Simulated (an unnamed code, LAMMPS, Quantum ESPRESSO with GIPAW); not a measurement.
# Hf2Si11O26: from melt to NMR spectrum, part 2 of 3

LAMMPS, the unnamed code and Quantum ESPRESSO with GIPAW; PBE.

So far: Making the glass; Relaxing the model.

## 2. Relaxing the model (continued)

Level of this step: DFT, PBE, plane waves, PAW, scalar-relativistic, relaxation; PAW set soft_1 (unnamed code).

The steps of the relaxation:

| step | energy less that of the first step (eV) | largest force component (eV/Å) | pressure (GPa) | volume (Å³) |
| --- | --- | --- | --- | --- |
| 1 | 0.0000 | 3.2494 | 4.57 | 543.34 |
| 2 | -1.9036 | 1.9850 | 2.54 | 549.28 |
| 3 | -2.7320 | 0.6439 | -0.33 | 556.73 |
| 4 | -3.0586 | 0.4884 | 0.13 | 553.06 |
| 5 | -3.1473 | 0.3404 | -0.03 | 552.86 |
| 6 | -3.2372 | 0.2370 | -0.05 | 552.67 |
| 7 | -3.2528 | 0.3231 | -0.43 | 553.69 |
| 8 | -3.3406 | 0.0932 | -0.05 | 552.87 |
| 9 | -3.3615 | 0.0653 | 0.02 | 551.37 |
| 10 | -3.3639 | 0.0799 | 0.00 | 551.36 |
| 11 | -3.3641 | 0.0941 | -0.05 | 551.26 |
| 12 | -3.3652 | 0.0228 | 0.01 | 551.04 |
| 13* | -3.4907 | 0.0235 | 0.33 | 551.04 |
| 14 | -3.4920 | 0.1241 | -0.13 | 556.50 |
| 15 | -3.5007 | 0.0651 | 0.05 | 554.46 |
| 16 | -3.5011 | 0.0145 | -0.01 | 554.56 |
| 17* | -3.5097 | 0.0143 | 0.00 | 554.56 |

Relaxation steps marked * repeat the geometry before them on a plane-wave basis chosen anew for their cell, so energy and pressure can jump there.

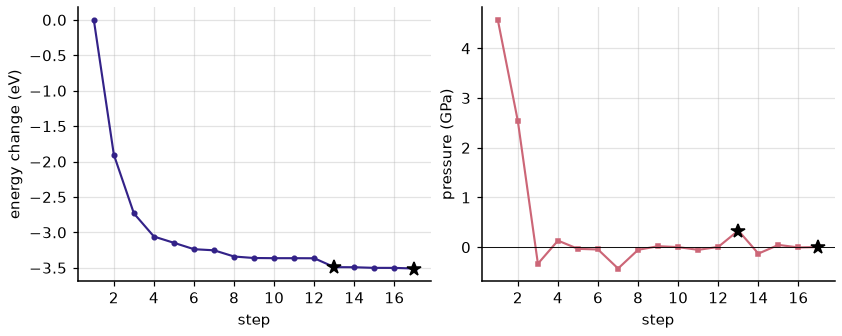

Energy and pressure along the relaxation. Stars mark steps on a basis chosen anew.

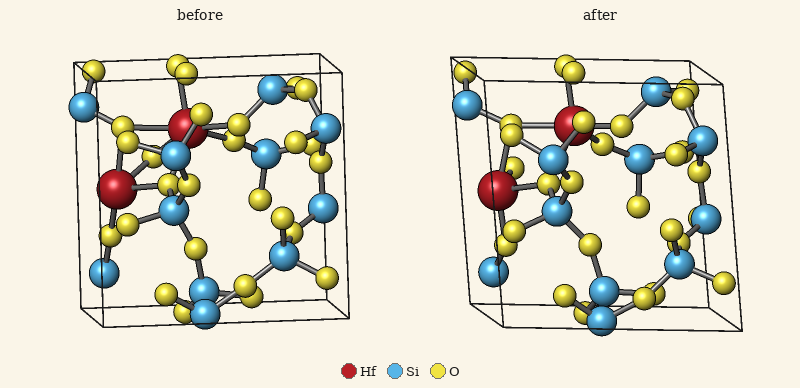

The structure before and after the relaxation, drawn at the same scale. Bonds to atoms that aren't drawn are left out.

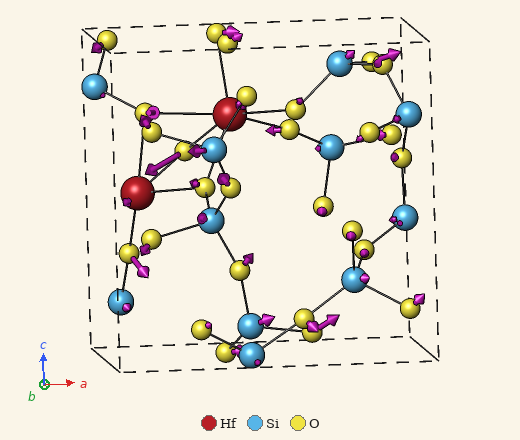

Displacements in the relaxation, exaggerated, measured against the changing cell; the longest in the cell stands for 1.03 Å. Bonds to atoms that aren't drawn are left out. Some periodic images of atoms are drawn too.

| cell as run | before | after | change |
| --- | --- | --- | --- |
| a (Å) | 8.160 | 7.905 | -3.1 % |
| b (Å) | 8.160 | 8.626 | +5.7 % |
| c (Å) | 8.160 | 8.199 | +0.5 % |
| α (°) | 90.00 | 88.09 | -2.1 % |
| β (°) | 90.00 | 95.60 | +6.2 % |
| γ (°) | 90.00 | 94.42 | +4.9 % |
| volume (Å³/atom) | 13.93 | 14.22 | +2.1 % |

The atoms that moved most (Å, as changes of fractional coordinates times the final cell):

| atom | dx | dy | dz | length |
| --- | --- | --- | --- | --- |
| O21 | -0.654 | 0.669 | -0.440 | 1.034 |
| O30 | 0.257 | -0.546 | -0.374 | 0.709 |
| O25 | 0.421 | -0.217 | 0.280 | 0.551 |
| O26 | 0.443 | -0.274 | 0.166 | 0.547 |
| O17 | 0.237 | 0.463 | -0.035 | 0.521 |
| O38 | -0.128 | 0.412 | 0.190 | 0.471 |
| Si7 | -0.338 | 0.304 | -0.041 | 0.457 |
| O19 | 0.314 | -0.269 | 0.035 | 0.415 |

Final coordinates:

```cif
data_structure
_symmetry_space_group_name_H-M 'P 1'
_symmetry_Int_Tables_number 1
_cell_length_a 7.9045
_cell_length_b 8.6260
_cell_length_c 8.1994
_cell_angle_alpha 88.094
_cell_angle_beta 95.604
_cell_angle_gamma 94.416
_cell_volume 554.56
loop_
_atom_site_label
_atom_site_type_symbol
_atom_site_fract_x
_atom_site_fract_y
_atom_site_fract_z
_atom_site_occupancy
Hf1 Hf 0.44994 0.66086 0.76137 1
Hf2 Hf 0.12209 0.75912 0.48425 1
Si3 Si 0.31795 0.41745 0.43559 1
Si4 Si 0.43332 0.14292 0.01958 1
Si5 Si 0.77293 0.10342 0.25876 1
Si6 Si 0.49852 0.48398 0.10829 1
Si7 Si 0.28121 0.12868 0.67134 1
Si8 Si 0.02240 0.76724 0.82765 1
Si9 Si 0.10444 0.96827 0.13373 1
Si10 Si 0.74943 0.93482 0.60425 1
Si11 Si 0.78126 0.48139 0.92162 1
Si12 Si 0.93940 0.41011 0.41468 1
Si13 Si 0.92904 0.24105 0.74770 1
O14 O 0.58600 0.83786 0.67127 1
O15 O 0.73393 0.97433 0.40791 1
O16 O 0.86936 0.31657 0.91122 1
O17 O 0.19351 0.72120 0.75239 1
O18 O 0.12507 0.36818 0.35646 1
O19 O 0.43187 0.63557 0.00437 1
O20 O 0.94726 0.05915 0.18852 1
O21 O 0.22131 0.98309 0.55490 1
O22 O 0.41501 0.08104 0.83089 1
O23 O 0.92212 0.37928 0.61006 1
O24 O 0.91608 0.82196 0.64665 1
O25 O 0.70634 0.49170 0.09990 1
O26 O 0.93128 0.62056 0.91564 1
O27 O 0.61224 0.09227 0.11788 1
O28 O 0.31347 0.58740 0.53065 1
O29 O 0.62927 0.51252 0.77684 1
O30 O 0.14605 0.82427 0.25747 1
O31 O 0.27797 0.07907 0.12523 1
O32 O 0.42095 0.33033 0.00696 1
O33 O 0.04336 0.91118 0.94733 1
O34 O 0.45109 0.45808 0.29787 1
O35 O 0.12317 0.19071 0.76298 1
O36 O 0.79372 0.09313 0.70417 1
O37 O 0.80038 0.27959 0.32784 1
O38 O 0.37141 0.27884 0.56814 1
O39 O 0.93822 0.59783 0.40062 1
```

## 3. Electric field gradients

Nuclei with spin above ½ feel the field gradient, which sets the width and offset of their lines. It is a ground-state property, so one SCF run gives it.

This step: DFT, PBE, plane waves, PAW, scalar-relativistic, field gradients; PAW set soft_1, on the relaxed atoms.

Contents of input.yaml:

```yaml
crystal:
  lattice:
    - [7.88857837, -0.3149111, -0.39109623]
    - [-0.3149111, 8.61925339, 0.13262619]
    - [-0.39109623, 0.13262619, 8.18897412]
  atoms:
    - { symbol: Hf, position: [0.44994495, 0.66085851, 0.76136844] }
    - { symbol: Hf, position: [0.12209083, 0.75911594, 0.48425263] }
[... 31 atom lines left out ...]
    - { symbol: O, position: [0.4510934, 0.45807676, 0.2978717] }
    - { symbol: O, position: [0.12316575, 0.19070803, 0.76297903] }
    - { symbol: O, position: [0.79371512, 0.09312988, 0.70416512] }
    - { symbol: O, position: [0.80037548, 0.27959414, 0.32784203] }
    - { symbol: O, position: [0.37141444, 0.27884269, 0.56814069] }
    - { symbol: O, position: [0.9382191, 0.5978343, 0.40061978] }
  symmetry: { detect: false }
kpoints:
  mp_grid: { grid: [2, 2, 2] }
scf:
  occupations: { method: fixed }
hamiltonian:
  xc: pbe
  pseudopotentials: { kind: paw, frozen_core: stored, paw: { folder: soft_1 } }
output:
  forces: true
  stress: true
  efg: { quadrupole_moments_barn: { Hf: 3.365, O: -0.02558 } }
  write_density: true
  write_potential: true
  elf: true
  volumetric_format: npy
```

Command:

```sh
> dft run input.yaml --threads 4 --pin off --max-ram 16384MiB --backend cpu --events-out ev --progress --plain --runs-dir out
```

Numbers of over 12 decimals in the logs are rounded to 6 here.

Log:

```text
[... set-up, SCF cycles and energies left out ...]
--- PAW observables at the nuclei: V_zz in 10²¹ V/m², potentials from the cell's mean, atoms counted from 1 ---
  atom   1  Hf V_zz =   +39.356790   η = 0.1844   by run symmetry: not_imposed   C_q = +3202.2785 MHz
            electrostatic potential = -14173.212290 V   contact ρ = none
  atom   2  Hf V_zz =   +45.445762   η = 0.4127   by run symmetry: not_imposed   C_q = +3697.7098 MHz
            electrostatic potential = -14173.118602 V   contact ρ = none
  atom   3  Si V_zz =    +1.633751   η = 0.9920   by run symmetry: not_imposed
            electrostatic potential = -1354.338057 V   contact ρ = none
  atom   4  Si V_zz =    +0.687237   η = 0.4881   by run symmetry: not_imposed
            electrostatic potential = -1354.710094 V   contact ρ = none
  atom   5  Si V_zz =    +0.901208   η = 0.6958   by run symmetry: not_imposed
            electrostatic potential = -1354.238815 V   contact ρ = none
  atom   6  Si V_zz =    -1.767026   η = 0.9039   by run symmetry: not_imposed
            electrostatic potential = -1354.943800 V   contact ρ = none
  atom   7  Si V_zz =    -2.406520   η = 0.5590   by run symmetry: not_imposed
            electrostatic potential = -1354.741847 V   contact ρ = none
  atom   8  Si V_zz =    +3.237160   η = 0.1907   by run symmetry: not_imposed
            electrostatic potential = -1354.519352 V   contact ρ = none
  atom   9  Si V_zz =    +1.702671   η = 0.4036   by run symmetry: not_imposed
            electrostatic potential = -1354.893504 V   contact ρ = none
  atom  10  Si V_zz =    +2.533385   η = 0.9555   by run symmetry: not_imposed
            electrostatic potential = -1354.273054 V   contact ρ = none
  atom  11  Si V_zz =    -1.108933   η = 0.6568   by run symmetry: not_imposed
            electrostatic potential = -1354.943783 V   contact ρ = none
  atom  12  Si V_zz =    -3.207063   η = 0.7070   by run symmetry: not_imposed
            electrostatic potential = -1354.925062 V   contact ρ = none
  atom  13  Si V_zz =    +1.407735   η = 0.7938   by run symmetry: not_imposed
            electrostatic potential = -1354.876087 V   contact ρ = none
  atom  14  O  V_zz =    +7.337169   η = 0.2535   by run symmetry: not_imposed   C_q = -4.5382 MHz
            electrostatic potential = -619.309795 V   contact ρ = none
  atom  15  O  V_zz =   +10.694340   η = 0.0419   by run symmetry: not_imposed   C_q = -6.6147 MHz
            electrostatic potential = -618.934529 V   contact ρ = none
  atom  16  O  V_zz =    +9.309094   η = 0.3842   by run symmetry: not_imposed   C_q = -5.7579 MHz
            electrostatic potential = -619.313618 V   contact ρ = none
  atom  17  O  V_zz =    +5.952202   η = 0.5804   by run symmetry: not_imposed   C_q = -3.6816 MHz
            electrostatic potential = -619.214317 V   contact ρ = none
  atom  18  O  V_zz =    +8.963599   η = 0.4301   by run symmetry: not_imposed   C_q = -5.5442 MHz
            electrostatic potential = -619.415023 V   contact ρ = none
  atom  19  O  V_zz =    +6.273093   η = 0.3772   by run symmetry: not_imposed   C_q = -3.8800 MHz
            electrostatic potential = -619.934690 V   contact ρ = none
  atom  20  O  V_zz =   +11.194434   η = 0.0268   by run symmetry: not_imposed   C_q = -6.9240 MHz
            electrostatic potential = -619.304890 V   contact ρ = none
  atom  21  O  V_zz =    +7.569283   η = 0.4043   by run symmetry: not_imposed   C_q = -4.6818 MHz
            electrostatic potential = -620.192832 V   contact ρ = none
  atom  22  O  V_zz =   +10.082114   η = 0.2189   by run symmetry: not_imposed   C_q = -6.2360 MHz
            electrostatic potential = -619.451711 V   contact ρ = none
  atom  23  O  V_zz =    +8.665419   η = 0.2645   by run symmetry: not_imposed   C_q = -5.3597 MHz
            electrostatic potential = -619.641674 V   contact ρ = none
  atom  24  O  V_zz =    -8.931930   η = 0.8072   by run symmetry: not_imposed   C_q = +5.5246 MHz
            electrostatic potential = -618.180529 V   contact ρ = none
  atom  25  O  V_zz =    +8.727435   η = 0.5737   by run symmetry: not_imposed   C_q = -5.3981 MHz
[...]
atom  26  O  V_zz =    +9.729898   η = 0.2401   by run symmetry: not_imposed   C_q = -6.0182 MHz
[...]
atom  27  O  V_zz =   +11.308665   η = 0.1429   by run symmetry: not_imposed   C_q = -6.9947 MHz
[...]
atom  28  O  V_zz =    -6.888101   η = 0.8120   by run symmetry: not_imposed   C_q = +4.2604 MHz
[...]
atom  29  O  V_zz =    +6.283029   η = 0.2319   by run symmetry: not_imposed   C_q = -3.8862 MHz
[...]
atom  30  O  V_zz =    +6.093240   η = 0.5201   by run symmetry: not_imposed   C_q = -3.7688 MHz
[...]
atom  31  O  V_zz =   +10.109926   η = 0.2570   by run symmetry: not_imposed   C_q = -6.2532 MHz
[...]
atom  32  O  V_zz =    +9.105657   η = 0.4086   by run symmetry: not_imposed   C_q = -5.6320 MHz
            electrostatic potential = -619.606242 V   contact ρ = none
  atom  33  O  V_zz =    +9.766527   η = 0.2408   by run symmetry: not_imposed   C_q = -6.0408 MHz
            electrostatic potential = -619.172355 V   contact ρ = none
  atom  34  O  V_zz =   +11.111025   η = 0.1522   by run symmetry: not_imposed   C_q = -6.8724 MHz
            electrostatic potential = -619.009182 V   contact ρ = none
  atom  35  O  V_zz =   +10.375341   η = 0.2783   by run symmetry: not_imposed   C_q = -6.4174 MHz
            electrostatic potential = -619.460436 V   contact ρ = none
  atom  36  O  V_zz =    +9.966315   η = 0.1134   by run symmetry: not_imposed   C_q = -6.1644 MHz
            electrostatic potential = -619.205552 V   contact ρ = none
  atom  37  O  V_zz =   +11.185962   η = 0.1812   by run symmetry: not_imposed   C_q = -6.9188 MHz
            electrostatic potential = -619.365484 V   contact ρ = none
  atom  38  O  V_zz =   +10.917626   η = 0.1101   by run symmetry: not_imposed   C_q = -6.7528 MHz
            electrostatic potential = -619.186771 V   contact ρ = none
  atom  39  O  V_zz =    +7.232739   η = 0.4880   by run symmetry: not_imposed   C_q = -4.4736 MHz
            electrostatic potential = -620.142584 V   contact ρ = none
--- Band table (eV; the first three rows and the last of 8) ---
[...]
```

Run time: 35 s. Hardware: 4 threads of Arm Neoverse V1, shared host; peak memory 2.1 GiB.

The largest coupling is 3697.7 MHz, on Hf2 (Hf[6]).

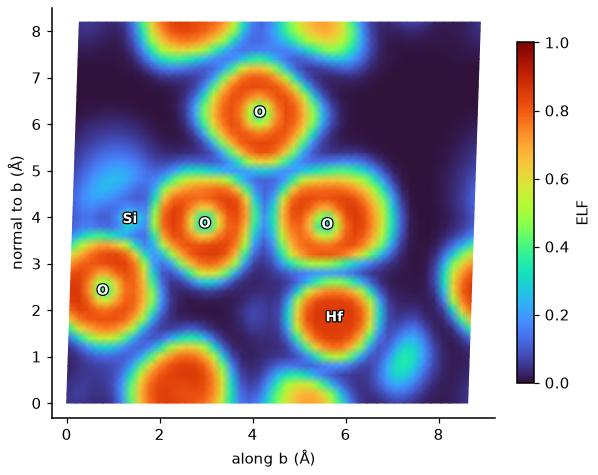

ELF in the bc plane at fractional x = 0.432, with atoms of Hf and Si and O within 0.2 Å of it. It is the smooth field of the valence electrons, not physical close to the nuclei. The map starts off the cell's origin, so that atoms lie inside it.

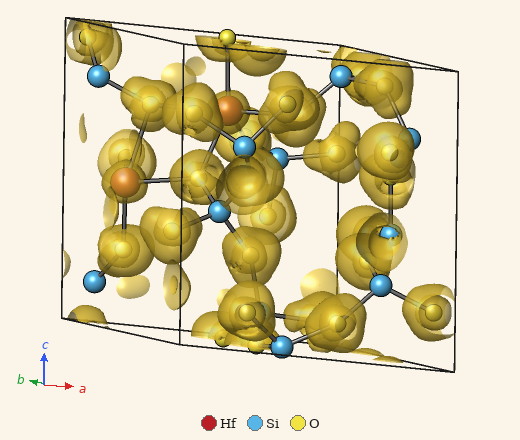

Surface of ELF = 0.79.

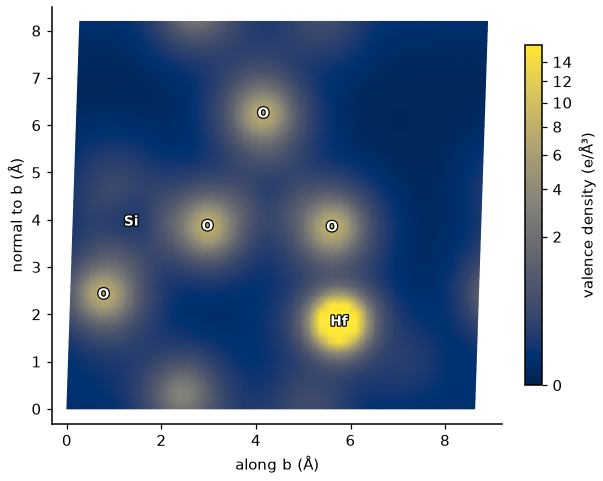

Valence density in the bc plane at fractional x = 0.432, with atoms of Hf and Si and O within 0.2 Å of it. It is the smooth field of the valence electrons, not physical close to the nuclei. The map starts off the cell's origin, so that atoms lie inside it. The colour scale is stretched toward low values.

## 4. The SCF step for GIPAW

The magnetic response is built on the occupied wave functions of its own program, converged tightly since errors pass straight into the currents. One k-point at (¼, ¼, ¼) stands for the zone, which converges faster than Γ at the same cost.

A patched development version of Quantum ESPRESSO. The PAW files were made with ld1.x from the pslibrary 1.0.0 recipes, with GIPAW reconstruction switched on.

Contents of scf.in:

```
&control
  calculation = 'scf'
  prefix = 'x'
  outdir = './tmp/'
  pseudo_dir = './'
/
&system
  ibrav = 0
  nat = 39
  ntyp = 3
  ecutwfc = 50
  ecutrho = 330
  nbnd = 112
  nosym = .true.
/
&electrons
  conv_thr = 1.0d-09
  mixing_beta = 0.7
  electron_maxstep = 100
/
ATOMIC_SPECIES
  Hf 178.490 Hf.pbe-spn-kjpaw_psl.1.0.0-gipaw.UPF
  Si 28.085 Si.pbe-n-kjpaw_psl.1.0.0-gipaw.UPF
  O 15.999 O.pbe-n-kjpaw_psl.1.0.0-gipaw.UPF
CELL_PARAMETERS angstrom
  7.88857837 -0.31491110 -0.39109623
  -0.31491110 8.61925339 0.13262619
  -0.39109623 0.13262619 8.18897412
ATOMIC_POSITIONS crystal
  Hf 0.44994495 0.66085851 0.76136844
  Hf 0.12209083 0.75911594 0.48425263
  Si 0.31794628 0.41745152 0.43558900
  Si 0.43331752 0.14292031 0.01957606
  Si 0.77293307 0.10342236 0.25876081
  Si 0.49852317 0.48398137 0.10828969
  Si 0.28120594 0.12868206 0.67133568
  Si 0.02239712 0.76723647 0.82765062
  Si 0.10443534 0.96826832 0.13372666
  Si 0.74943034 0.93481647 0.60425302
  Si 0.78126172 0.48139165 0.92161571
  Si 0.93939859 0.41011244 0.41467565
  Si 0.92903718 0.24105203 0.74770111
  O 0.58599872 0.83785965 0.67127467
  O 0.73393453 0.97432615 0.40790895
  O 0.86935582 0.31656788 0.91122094
  O 0.19351254 0.72119561 0.75239098
  O 0.12506545 0.36818302 0.35646206
  O 0.43187088 0.63556944 1.00437304
  O 0.94726182 0.05914573 0.18851784
  O 0.22130566 0.98308958 0.55489704
  O 0.41501155 0.08104426 0.83089008
  O 0.92212114 0.37928123 0.61005903
  O 0.91607533 0.82196256 0.64664691
  O 0.70633595 0.49170385 0.09990355
  O 0.93127976 0.62055800 0.91563923
  O 0.61223897 0.09226684 0.11788338
  O 0.31346982 0.58739993 0.53064633
  O 0.62926904 0.51251555 0.77684449
  O 0.14604892 0.82426563 0.25746528
  O 0.27796881 0.07907023 0.12523339
  O 0.42095231 0.33033055 1.00696415
  O 0.04335667 0.91117707 0.94733426
  O 0.45109340 0.45807676 0.29787170
  O 0.12316575 0.19070803 0.76297903
  O 0.79371512 0.09312988 0.70416512
  O 0.80037548 0.27959414 0.32784203
  O 0.37141444 0.27884269 0.56814069
  O 0.93821910 0.59783430 0.40061978
K_POINTS crystal
  1
  0.25 0.25 0.25 1
```

Command:

```sh
> mpirun -np 4 pw.x -in scf.in > scf.out
```

Log:

```text
bravais-lattice index     =            0
     lattice parameter (alat)  =      14.9374  a.u.
     unit-cell volume          =    3742.3681 (a.u.)^3
     number of atoms/cell      =           39
     number of atomic types    =            3
     number of electrons       =       224.00
     number of Kohn-Sham states=          112
     kinetic-energy cutoff     =      50.0000  Ry
     charge density cutoff     =     330.0000  Ry
     scf convergence threshold =      1.0E-09
     mixing beta               =       0.7000
     number of iterations used =            8  plain     mixing
     Exchange-correlation= SLA-PW-PBX-PBC
                           (   1   4   3   4   0   0   0)
[...]
Hf               12.00   178.49000     Hf( 1.00)
     Si                4.00    28.08500     Si( 1.00)
     O                 6.00    15.99900     O ( 1.00)

     No symmetry found
[...]
number of k points=     1
[...]
Dense  grid:   378801 G-vectors     FFT dimensions: (  90,  96,  90)

     Smooth grid:   178713 G-vectors     FFT dimensions: (  72,  75,  72)

     Check: negative core charge=   -0.000003

     Initial potential from superposition of free atoms

     starting charge     223.9899, renormalised to     224.0000
     Starting wfcs are  168 randomized atomic wfcs

     Self-consistent Calculation

     iteration #  1     ecut=    50.00 Ry     beta= 0.70
     Davidson diagonalization with overlap
     ethr =  1.00E-02,  avg # of iterations =  2.0

     total energy              =   -2984.91301331 Ry
     estimated scf accuracy    <      13.43723323 Ry

     iteration #  2     ecut=    50.00 Ry     beta= 0.70
     Davidson diagonalization with overlap
     ethr =  6.00E-03,  avg # of iterations =  7.0

     total energy              =   -2993.07341189 Ry
     estimated scf accuracy    <       4.83803141 Ry

     iteration #  3     ecut=    50.00 Ry     beta= 0.70
     Davidson diagonalization with overlap
     ethr =  2.16E-03,  avg # of iterations =  2.0

     total energy              =   -2992.83668249 Ry
     estimated scf accuracy    <       1.42409188 Ry

     iteration #  4     ecut=    50.00 Ry     beta= 0.70
     Davidson diagonalization with overlap
     ethr =  6.36E-04,  avg # of iterations =  7.0

     total energy              =   -2993.85479166 Ry
     estimated scf accuracy    <       0.21434023 Ry

     iteration #  5     ecut=    50.00 Ry     beta= 0.70
     Davidson diagonalization with overlap
     ethr =  9.57E-05,  avg # of iterations =  4.0

     total energy              =   -2993.96820156 Ry
     estimated scf accuracy    <       0.01075235 Ry

     iteration #  6     ecut=    50.00 Ry     beta= 0.70
     Davidson diagonalization with overlap
     ethr =  4.80E-06,  avg # of iterations = 15.0

     total energy              =   -2994.00937183 Ry
     estimated scf accuracy    <       0.14742382 Ry

[...]
total energy              =   -2994.01219193 Ry
[...]
iteration # 27     ecut=    50.00 Ry     beta= 0.70
     Davidson diagonalization with overlap
     ethr =  2.08E-12,  avg # of iterations =  6.0

     total energy              =   -2994.01219194 Ry
     estimated scf accuracy    <          2.4E-09 Ry

     iteration # 28     ecut=    50.00 Ry     beta= 0.70
     Davidson diagonalization with overlap
     ethr =  1.07E-12,  avg # of iterations =  2.0

     total energy              =   -2994.01219193 Ry
     estimated scf accuracy    <          1.2E-09 Ry

     iteration # 29     ecut=    50.00 Ry     beta= 0.70
     Davidson diagonalization with overlap
     ethr =  5.37E-13,  avg # of iterations =  4.0

     End of self-consistent calculation
     [one-electron energies left out]

!    total energy              =   -2994.01219194 Ry
     total all-electron energy =    -70612.359607 Ry
     estimated scf accuracy    <          4.5E-11 Ry

     The total energy is the sum of the following terms:
     one-electron contribution =    -680.50093868 Ry
     hartree contribution      =     456.42960429 Ry
     xc contribution           =    -348.93453472 Ry
     ewald contribution        =    -632.43003992 Ry
     one-center paw contrib.   =   -1788.57628290 Ry

     convergence has been achieved in  29 iterations
[...]
JOB DONE.
```

[end of part 2 of 3]

[Banner, clock, file and message-heading lines were taken out of the pw.x and gipaw.x logs.]

[Logs are printed without paths, hosts, clocks, repeated set-up lines and the standing remarks that a program may print on its own settings, such as how far it seeks lower states.]

[Hosts, paths, dates, database ids (printed as entryN), source tags and the programs' standing remarks are cut or masked in the printed files.]

[Where a shifted k mesh is named, it is that of the shielding runs; field gradients and relaxations by the unnamed code can have run on the unshifted mesh.]

[This study's Quantum ESPRESSO runs used a patched development version (8.0dev).]
